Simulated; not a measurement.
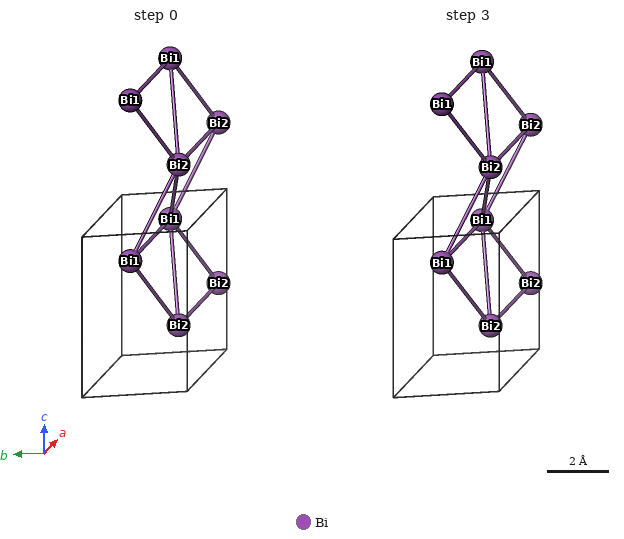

The structure of crystalline Bi (built on the hcp type) before (left) and after (right) a relaxation, at one scale.

Style: ball-and-stick. Shown: the cell of the calculation, repeated 2 × 1 × 2 with one cell outlined, from a free direction.

All numbers below come from DFT r2SCAN, scalar-relativistic, plane waves, PAW. (plane-wave cutoff 500 eV; k-point mesh 14 × 14 × 8; occupations gaussian; smearing width 0.05 eV; no spin polarisation; cell relaxed at fixed volume; force threshold 0.02 eV/Å; at most 40 steps)

Question: What changed between the two?

Answer: The atoms keep their places relative to the cell (all moves are under 0.005 Å). The drawn cell changes at constant volume: a = b 3.509 → 3.533 Å (+0.7 %), c 5.883 → 5.803 Å (−1.4 %). Some distances before and after: Bi1–Bi2 3.572 → 3.547 Å, Bi1–Bi1 3.509 → 3.533 Å. The space group stays P6_3/mmc (No. 194). Over 2 accepted moves (3 points after the start) the energy falls by 0.6 meV per atom. All forces vanish by symmetry, so only the cell relaxes. The pressure goes from −0.18 to −0.34 GPa. The SCF was repeated once at an unchanged geometry on a basis and grid sized afresh for the cell, which shifted the energy by less than 0.05 meV per atom at most.

The r2SCAN fixed-volume relaxation behind this (2 atoms in its input) took 24 s on 2 threads (processor not recorded). The program was a development build.
